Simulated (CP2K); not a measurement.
# NEXAFS of propiolic acid from linear-response TDDFT, part 2 of 2

Where do the core excitations of propiolic acid lie (C K and O K edges), and which settings decide that?

CP2K 2026.2; core excitations of propiolic acid by linear-response TDDFT with core-valence separation.

So far. Step 2 (Geometry): The optimisation converged. Bond lengths (Å): C1–C2 1.212, C2–C3 1.444, C3–O4 1.369, C3–O5 1.221, C–H 1.070, O–H 0.981.

## (4) GW2X correction, C K edge

Level of this step: core excitations by linear-response TDDFT with core-valence separation, all-electron GAPW, PBEh(45%), GW2X correction of the core level (CP2K).

Changed: GW2X switched on. The orbitals of the earlier run with this functional and basis are copied in, so most of the SCF is skipped.

The input, run.inp:

```
&GLOBAL
  PROJECT mol
  RUN_TYPE ENERGY
  PRINT_LEVEL LOW
  PREFERRED_DIAG_LIBRARY SCALAPACK
&END GLOBAL
&FORCE_EVAL
  &DFT
    BASIS_SET_FILE_NAME EMSL_BASIS_SETS
    POTENTIAL_FILE_NAME POTENTIAL
    AUTO_BASIS RI_XAS MEDIUM
    CHARGE 0
    &MGRID
      CUTOFF 300
      REL_CUTOFF 50
      NGRIDS 5
    &END MGRID
    &QS
      METHOD GAPW
    &END QS
    &POISSON
      PERIODIC NONE
      PSOLVER WAVELET
    &END POISSON
    &SCF
      SCF_GUESS RESTART
      EPS_SCF 1.0E-07
      MAX_SCF 60
    &END SCF
    &XC
      &XC_FUNCTIONAL
        &HYB_GGA_XC_PBEH
          _BETA 0.45
        &END HYB_GGA_XC_PBEH
      &END XC_FUNCTIONAL
      &HF
        FRACTION 0.45
        &MEMORY
          MAX_MEMORY 3000
        &END MEMORY
      &END HF
    &END XC
    &XAS_TDP
      &DONOR_STATES
        DEFINE_EXCITED BY_INDEX
        ATOM_LIST 1 2 3
        STATE_TYPES 1s 1s 1s
        N_SEARCH 5
        LOCALIZE
      &END DONOR_STATES
      TAMM_DANCOFF T
      N_EXCITED 30
      GRID C 150 200
      &KERNEL
        RI_REGION 3
        &XC_FUNCTIONAL
          &HYB_GGA_XC_PBEH
            _BETA 0.45
          &END HYB_GGA_XC_PBEH
        &END XC_FUNCTIONAL
        &EXACT_EXCHANGE
          FRACTION 0.45
        &END EXACT_EXCHANGE
      &END KERNEL
      &GW2X
      &END GW2X
    &END XAS_TDP
    &LOCALIZE
    &END LOCALIZE
  &END DFT
  &SUBSYS
    &CELL
      ABC 14 14 14
      PERIODIC NONE
    &END CELL
    &TOPOLOGY
      &CENTER_COORDINATES
      &END CENTER_COORDINATES
    &END TOPOLOGY
    &COORD
      C     1.859440    0.138834    0.519517
      C     0.715987    0.055870    0.127387
      C    -0.608657   -0.032122   -0.439807
      O    -1.568984   -0.169177    0.525876
      O    -0.848223    0.010237   -1.636823
      H     2.869796    0.213975    0.864855
      H    -2.419358   -0.217617    0.038995
    &END COORD
    &KIND C
      BASIS_SET aug-cc-pVDZ
      POTENTIAL ALL
    &END KIND
    &KIND O
      BASIS_SET aug-cc-pVDZ
      POTENTIAL ALL
    &END KIND
    &KIND H
      BASIS_SET aug-cc-pVDZ
      POTENTIAL ALL
    &END KIND
  &END SUBSYS
&END FORCE_EVAL
```

Command:

```bash
> OMP_NUM_THREADS=2 cp2k.psmp -i run.inp -o run.out
```

Numbers of over 12 decimals in the logs are rounded to 6 here.

The program printed:

```text
 [... SCF ...]
 Total energy:                                              -265.643215
 [...]
  # Start of calculations for donor state of type 1s for atom   2 of kind C
    The following localized MO(s) have been associated with the donor state(s)
    based on the overlap with the components of a minimal STO basis:
                                             Spin   MO index     overlap(sum)
                                                1          5          0.98781
    The next best overlap for spin 1 is 0.00000 for MO with index    1
    Mulliken population analysis retricted to the associated MO(s) yields:
                                                  Spin  MO index     charge
                                                     1         5      0.987
    - GW2X correction for donor MO with spin  1 and MO index    5:
                             iteration                convergence (eV)
                                     1                       11.150479
                                     2                        1.936487
                                     3                        0.024239
                                     4                        0.000003
      Final GW2X shift for this donor MO (eV):   6.007781
    Calculations done:
    First singlet XAS excitation energy (eV):                287.365661
    Ionization potentials for XPS (GW2X):                    293.078482
  # Start of calculations for donor state of type 1s for atom   3 of kind C
    The following localized MO(s) have been associated with the donor state(s)
    based on the overlap with the components of a minimal STO basis:
                                             Spin   MO index     overlap(sum)
                                                1          3          0.99513
    The next best overlap for spin 1 is 0.00000 for MO with index    1
    Mulliken population analysis retricted to the associated MO(s) yields:
                                                  Spin  MO index     charge
                                                     1         3      0.995
    - GW2X correction for donor MO with spin  1 and MO index    3:
                             iteration                convergence (eV)
[...]
Final GW2X shift for this donor MO (eV):   6.744199
    Calculations done:
    First singlet XAS excitation energy (eV):                290.356651
    Ionization potentials for XPS (GW2X):                    297.618476
  # Computing the RI 3-center Exchange integrals for batch    2(/   2) of 1 atoms of kind: C
  # Start of calculations for donor state of type 1s for atom   1 of kind C
    The following localized MO(s) have been associated with the donor state(s)
    based on the overlap with the components of a minimal STO basis:
                                             Spin   MO index     overlap(sum)
                                                1          4          0.98535
    The next best overlap for spin 1 is 0.00000 for MO with index    1
    Mulliken population analysis retricted to the associated MO(s) yields:
                                                  Spin  MO index     charge
                                                     1         4      0.984
    - GW2X correction for donor MO with spin  1 and MO index    4:
                             iteration                convergence (eV)
[...]
3                        0.032368
                                     4                        0.000007
      Final GW2X shift for this donor MO (eV):   6.125426
    Calculations done:
    First singlet XAS excitation energy (eV):                287.242304
    Ionization potentials for XPS (GW2X):                    293.352739
  !===========================================================================!
  !     End of TDDFPT driven X-rays absorption spectroscopy calculations      !
  !===========================================================================!
 ENERGY| Total FORCE_EVAL ( QS ) energy [hartree]           -264.453188
```

Run time: 23 s. Hardware: 2 threads of Arm Neoverse V1, shared host; peak memory 1.7 GiB; 38 s of CPU time.

The closing ENERGY line (-264.453 Ha) differs from the SCF total energy (-265.643 Ha); it is printed after the GW2X step and isn't used here.

Against PBEh(45%) in aug-cc-pVDZ, the leading lines move by +6.12 eV (C1, to 287.24), +6.01 eV (C2, to 287.37) and +6.75 eV (C3, to 290.36).

```
atom  GW2X shift (eV)  core ionisation energy (eV)  leading line (eV)  term value (eV)
  C1             6.13                       293.35             287.24             6.11
  C2             6.01                       293.08             287.37             5.71
  C3             6.74                       297.62             290.36             7.26
```

## (5) O K edge, PBEh(45%), aug-cc-pVDZ

One atom of each bonding pattern is excited: O4 (bonded to C and H) and O5 (bonded to C).

Edit run.inp of step 4 so:

```diff
@@ -45,4 +45,4 @@
         DEFINE_EXCITED BY_INDEX
-        ATOM_LIST 1 2 3
-        STATE_TYPES 1s 1s 1s
+        ATOM_LIST 4 5
+        STATE_TYPES 1s 1s
         N_SEARCH 5
@@ -52,3 +52,3 @@
       N_EXCITED 30
-      GRID C 150 200
+      GRID O 150 200
       &KERNEL
@@ -64,4 +64,2 @@
       &END KERNEL
-      &GW2X
-      &END GW2X
     &END XAS_TDP
```

The program printed:

```text
 [... SCF ...]
 Total energy:                                              -265.643215
 [...]
  # Start of calculations for donor state of type 1s for atom   4 of kind O
    The following localized MO(s) have been associated with the donor state(s)
    based on the overlap with the components of a minimal STO basis:
                                             Spin   MO index     overlap(sum)
                                                1          1          0.99682
[...]
Mulliken population analysis retricted to the associated MO(s) yields:
                                                  Spin  MO index     charge
                                                     1         2      0.996
    Calculations done:
    First singlet XAS excitation energy (eV):                526.905520
  !===========================================================================!
  !     End of TDDFPT driven X-rays absorption spectroscopy calculations      !
  !===========================================================================!
 ENERGY| Total FORCE_EVAL ( QS ) energy [hartree]           -265.643215
```

Run time: 17 s. Hardware: 2 threads; peak memory 1.6 GiB.

133 basis functions. The leading line of an atom is its first one with 35 % of the strongest within 2.5 eV of its lowest line over the strength cut. The first lines with a strength over 0.0015, states within 0.01 eV together:

| atom | energy (eV) | states | strength, one atom |
| --- | --- | --- | --- |
| O4 (bonded to C and H) | 530.07 | 1 | 0.0142 |
|  | 531.60 | 1 | 0.0207 |
|  | 533.19 | 1 | 0.0142 |
|  | 533.87 | 1 | 0.0027 |
|  | 534.43 | 1 | 0.0067 |
|  | 534.58 | 1 | 0.0052 |
|  | 534.72 | 1 | 0.0132 |
| O5 (bonded to C) | 526.91 | 1 | 0.0376 |
|  | 531.36 | 1 | 0.0080 |
|  | 531.84 | 1 | 0.0023 |
|  | 533.26 | 1 | 0.0027 |
|  | 533.51 | 1 | 0.0023 |
|  | 534.12 | 1 | 0.0043 |
|  | 534.67 | 1 | 0.0043 |

On this uncorrected scale the thresholds (GW2X ionisation energy less its shift, from the run below) lie at O4 535.0 and O5 533.5 eV; lines above them are discretised continuum.

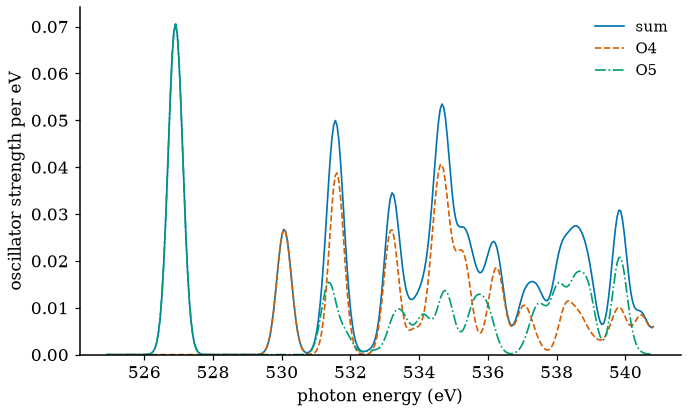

The O K spectrum of all atoms, Gaussian full width 0.5 eV.

## (6) GW2X correction, O K edge

Changed: GW2X switched on. The orbitals of the earlier run with this functional and basis are copied in, so most of the SCF is skipped.

Edit run.inp of step 5 so:

```diff
@@ -64,2 +64,4 @@
       &END KERNEL
+      &GW2X
+      &END GW2X
     &END XAS_TDP
```

The program printed:

```text
 [... SCF ...]
 Total energy:                                              -265.643215
 [...]
  # Start of calculations for donor state of type 1s for atom   4 of kind O
    The following localized MO(s) have been associated with the donor state(s)
    based on the overlap with the components of a minimal STO basis:
                                             Spin   MO index     overlap(sum)
                                                1          1          0.99682
[...]
4                        0.000195
      Final GW2X shift for this donor MO (eV):   4.708547
    Calculations done:
    First singlet XAS excitation energy (eV):                531.614067
    Ionization potentials for XPS (GW2X):                    538.229145
  !===========================================================================!
  !     End of TDDFPT driven X-rays absorption spectroscopy calculations      !
  !===========================================================================!
 ENERGY| Total FORCE_EVAL ( QS ) energy [hartree]           -264.453188
```

Wall time 19 s (2 threads); peak memory 1.7 GiB.

The closing ENERGY line (-264.453 Ha) differs from the SCF total energy (-265.643 Ha); it is printed after the GW2X step and isn't used here.

Against PBEh(45%) in aug-cc-pVDZ, the leading lines move by +5.25 eV (O4, to 535.32) and +4.70 eV (O5, to 531.61).

| atom | GW2X shift (eV) | core ionisation energy (eV) | leading line (eV) | term value (eV) |
| --- | --- | --- | --- | --- |
| O4 | 5.25 | 540.23 | 535.32 | 4.91 |
| O5 | 4.71 | 538.23 | 531.61 | 6.62 |

## (7) Another functional, O K edge

Changed: functional from PBEh(45%) to PBE0.

Edit run.inp of step 5 so:

```diff
@@ -25,3 +25,3 @@
     &SCF
-      SCF_GUESS RESTART
+      SCF_GUESS ATOMIC
       EPS_SCF 1.0E-07
@@ -32,3 +32,2 @@
         &HYB_GGA_XC_PBEH
-          _BETA 0.45
         &END HYB_GGA_XC_PBEH
@@ -36,3 +35,3 @@
       &HF
-        FRACTION 0.45
+        FRACTION 0.25
         &MEMORY
@@ -57,3 +56,2 @@
           &HYB_GGA_XC_PBEH
-            _BETA 0.45
           &END HYB_GGA_XC_PBEH
@@ -61,3 +59,3 @@
         &EXACT_EXCHANGE
-          FRACTION 0.45
+          FRACTION 0.25
         &END EXACT_EXCHANGE
```

The program printed:

```text
 [... SCF ...]
 Total energy:                                              -265.642667
 [...]
  # Start of calculations for donor state of type 1s for atom   4 of kind O
    The following localized MO(s) have been associated with the donor state(s)
    based on the overlap with the components of a minimal STO basis:
                                             Spin   MO index     overlap(sum)
                                                1          1          0.99627
[...]
Mulliken population analysis retricted to the associated MO(s) yields:
                                                  Spin  MO index     charge
                                                     1         2      0.996
    Calculations done:
    First singlet XAS excitation energy (eV):                519.004948
  !===========================================================================!
  !     End of TDDFPT driven X-rays absorption spectroscopy calculations      !
  !===========================================================================!
 ENERGY| Total FORCE_EVAL ( QS ) energy [hartree]           -265.642667
```

Run time: 71 s. Hardware: 2 threads; peak memory 1.7 GiB.

Against PBEh(45%) in aug-cc-pVDZ, the leading lines move by -8.86 eV (O4, to 521.21) and -7.91 eV (O5, to 519.00); the strength of O4's goes from 0.0142 to 0.0107. The next line of O4 over the strength cut lies 1.93 eV higher, against 1.53.

## (8) Another basis, O K edge

Changed: basis from aug-cc-pVDZ to 6-31G*.

Edit run.inp of step 5 so:

```diff
@@ -25,3 +25,3 @@
     &SCF
-      SCF_GUESS RESTART
+      SCF_GUESS ATOMIC
       EPS_SCF 1.0E-07
@@ -87,3 +87,3 @@
     &KIND C
-      BASIS_SET aug-cc-pVDZ
+      BASIS_SET 6-31G*
       POTENTIAL ALL
@@ -91,3 +91,3 @@
     &KIND O
-      BASIS_SET aug-cc-pVDZ
+      BASIS_SET 6-31G*
       POTENTIAL ALL
@@ -95,3 +95,3 @@
     &KIND H
-      BASIS_SET aug-cc-pVDZ
+      BASIS_SET 6-31G*
       POTENTIAL ALL
```

The program printed:

```text
 [... SCF ...]
 Total energy:                                              -265.593956
 [...]
  # Start of calculations for donor state of type 1s for atom   4 of kind O
    The following localized MO(s) have been associated with the donor state(s)
    based on the overlap with the components of a minimal STO basis:
                                             Spin   MO index     overlap(sum)
                                                1          1          0.99850
[...]
Mulliken population analysis retricted to the associated MO(s) yields:
                                                  Spin  MO index     charge
                                                     1         2      0.999
    Calculations done:
    First singlet XAS excitation energy (eV):                526.945466
  !===========================================================================!
  !     End of TDDFPT driven X-rays absorption spectroscopy calculations      !
  !===========================================================================!
 ENERGY| Total FORCE_EVAL ( QS ) energy [hartree]           -265.593956
```

Elapsed: 53 s, on 2 threads; peak memory 1.5 GiB.

Against PBEh(45%) in aug-cc-pVDZ, the leading lines move by +0.05 eV (O4, to 530.12) and +0.04 eV (O5, to 526.95). The next line of O4 over the strength cut lies 1.86 eV higher, against 1.53.

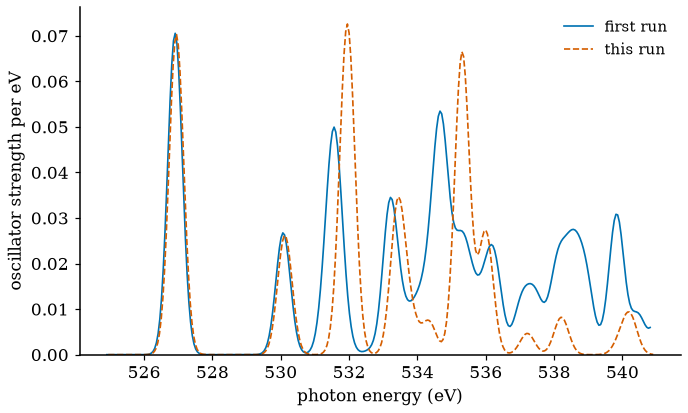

This run beside the first.

## (9) Another basis, C K edge

Changed: basis from aug-cc-pVDZ to 6-31G*. The orbitals of the earlier run with this functional and basis are copied in, so most of the SCF is skipped.

The input, run.inp:

```
&GLOBAL
  PROJECT mol
  RUN_TYPE ENERGY
  PRINT_LEVEL LOW
  PREFERRED_DIAG_LIBRARY SCALAPACK
&END GLOBAL
&FORCE_EVAL
  &DFT
    BASIS_SET_FILE_NAME EMSL_BASIS_SETS
    POTENTIAL_FILE_NAME POTENTIAL
    AUTO_BASIS RI_XAS MEDIUM
    CHARGE 0
    &MGRID
      CUTOFF 300
      REL_CUTOFF 50
      NGRIDS 5
    &END MGRID
    &QS
      METHOD GAPW
    &END QS
    &POISSON
      PERIODIC NONE
      PSOLVER WAVELET
    &END POISSON
    &SCF
      SCF_GUESS RESTART
      EPS_SCF 1.0E-07
      MAX_SCF 60
    &END SCF
    &XC
      &XC_FUNCTIONAL
        &HYB_GGA_XC_PBEH
          _BETA 0.45
        &END HYB_GGA_XC_PBEH
      &END XC_FUNCTIONAL
      &HF
        FRACTION 0.45
        &MEMORY
          MAX_MEMORY 3000
        &END MEMORY
      &END HF
    &END XC
    &XAS_TDP
      &DONOR_STATES
        DEFINE_EXCITED BY_INDEX
        ATOM_LIST 1 2 3
        STATE_TYPES 1s 1s 1s
        N_SEARCH 5
        LOCALIZE
      &END DONOR_STATES
      TAMM_DANCOFF T
      N_EXCITED 30
      GRID C 150 200
      &KERNEL
        RI_REGION 3
        &XC_FUNCTIONAL
          &HYB_GGA_XC_PBEH
            _BETA 0.45
          &END HYB_GGA_XC_PBEH
        &END XC_FUNCTIONAL
        &EXACT_EXCHANGE
          FRACTION 0.45
        &END EXACT_EXCHANGE
      &END KERNEL
    &END XAS_TDP
    &LOCALIZE
    &END LOCALIZE
  &END DFT
  &SUBSYS
    &CELL
      ABC 14 14 14
      PERIODIC NONE
    &END CELL
    &TOPOLOGY
      &CENTER_COORDINATES
      &END CENTER_COORDINATES
    &END TOPOLOGY
    &COORD
      C     1.859440    0.138834    0.519517
      C     0.715987    0.055870    0.127387
      C    -0.608657   -0.032122   -0.439807
      O    -1.568984   -0.169177    0.525876
      O    -0.848223    0.010237   -1.636823
      H     2.869796    0.213975    0.864855
      H    -2.419358   -0.217617    0.038995
    &END COORD
    &KIND C
      BASIS_SET 6-31G*
      POTENTIAL ALL
    &END KIND
    &KIND O
      BASIS_SET 6-31G*
      POTENTIAL ALL
    &END KIND
    &KIND H
      BASIS_SET 6-31G*
      POTENTIAL ALL
    &END KIND
  &END SUBSYS
&END FORCE_EVAL
```

The program printed:

```text
 [... SCF ...]
 Total energy:                                              -265.593956
 [...]
  # Start of calculations for donor state of type 1s for atom   2 of kind C
    The following localized MO(s) have been associated with the donor state(s)
    based on the overlap with the components of a minimal STO basis:
                                             Spin   MO index     overlap(sum)
                                                1          5          0.99822
[...]
Mulliken population analysis retricted to the associated MO(s) yields:
                                                  Spin  MO index     charge
                                                     1         4      0.998
    Calculations done:
    First singlet XAS excitation energy (eV):                281.134860
  !===========================================================================!
  !     End of TDDFPT driven X-rays absorption spectroscopy calculations      !
  !===========================================================================!
 ENERGY| Total FORCE_EVAL ( QS ) energy [hartree]           -265.593956
```

The job ended after 14 s (2 threads; peak memory 1.4 GiB).

Against PBEh(45%) in aug-cc-pVDZ, the leading lines move by +0.01 eV (C1, to 281.13), +0.03 eV (C2, to 281.39) and +0.08 eV (C3, to 283.69).

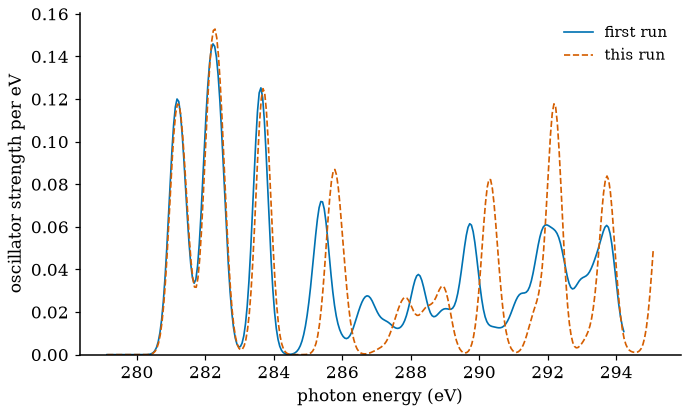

This run beside the first.

## (10) The C K edge level by level

```
           level  exact exchange (%)  C1 (eV)  C2 (eV)  C3 (eV)
       PBEh(45%)                  45   281.12   281.36   283.61
PBEh(45%) + GW2X                  45   287.24   287.37   290.36
```

Leading lines.

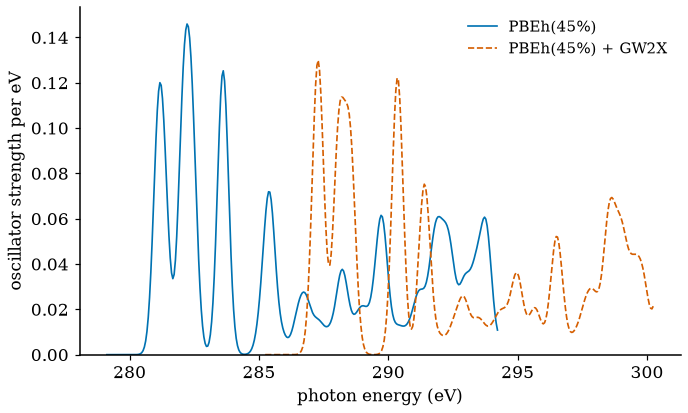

The spectrum at each level.

## (11) The O K edge level by level

| level | exact exchange (%) | O4 (eV) | O5 (eV) |
| --- | --- | --- | --- |
| PBE0 | 25 | 521.21 | 519.00 |
| PBEh(45%) | 45 | 530.07 | 526.91 |
| PBEh(45%) + GW2X | 45 | 535.32 | 531.61 |

Leading lines.

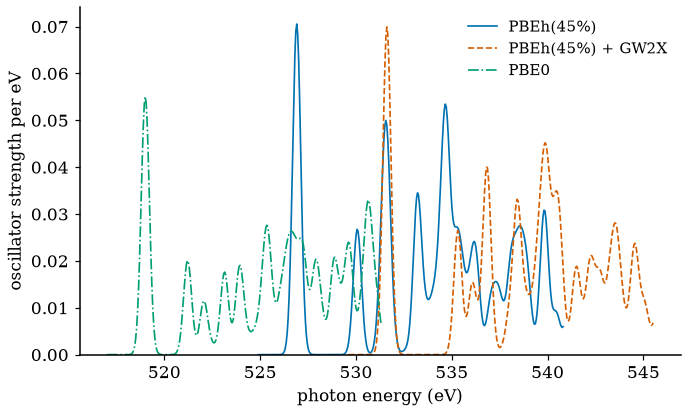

The spectrum at each level.

## (12) Results

- C 1s ionisation energy, PBEh(45%) + GW2X: C1 293.35, C2 293.08 and C3 297.62 eV
- O 1s ionisation energy, PBEh(45%) + GW2X: O4 540.23 and O5 538.23 eV
- C K edge, leading lines, PBEh(45%) + GW2X: C1 287.24 eV, C2 287.37 eV and C3 290.36 eV
- O K edge, leading lines, PBEh(45%) + GW2X: O4 535.32 eV and O5 531.61 eV

**Reading.** At PBEh(45%) + GW2X the leading lines run from C1 (bonded to C and H) to C3 (bonded to C and 2 O) over 3.12 eV. At the O K edge the leading line of O4 moves from 521.2 eV (PBE0) to 530.1 eV (PBEh(45%)); with GW2X it lies at 535.3 eV (PBEh(45%)). At PBEh(45%) + GW2X the leading lines run from O5 (bonded to C) to O4 (bonded to C and H) over 3.71 eV. Lines are vertical, at one geometry, with no vibrational structure. GW2X ionisation energies and lines can be off by 1 to 2 eV either way, and a good line position may hide errors that cancel. These values hold no scalar relativity, about 0.1 eV for C 1s. Rydberg lines, and the discretised continuum above threshold, depend on the basis and the box.

[Banner, clock and machine lines of the logs are left out without a mark of their own.]

[Logs are printed without paths, hosts, clocks, repeated set-up lines and the standing remarks that a program may print on its own settings, such as how far it seeks lower states.]

[Hosts, paths, dates, database ids (printed as entryN), source tags and the programs' standing remarks are cut or masked in the printed files.]
